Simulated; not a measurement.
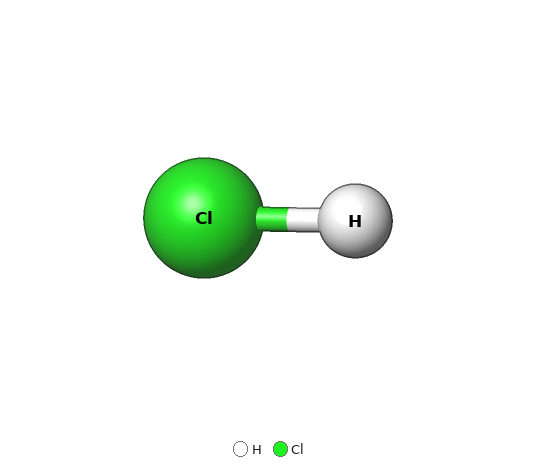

Simulated data, not a measurement (program: the program).

Ball-and-stick drawing of a structure.

**Give the formula.**

HCl, 2 atoms: 1 hydrogen and 1 chlorine.

**How many bonds of each kind are drawn?**

1 Cl–H. Sticks follow a distance rule.

**Which point group does it belong to?**

C∞v.

The PBE0-D4/def2-TZVP relaxation behind this (2 atoms in its input) needed 1.3 s on 2 threads of Arm Neoverse V2. The host was shared with other jobs. The program was a development build.
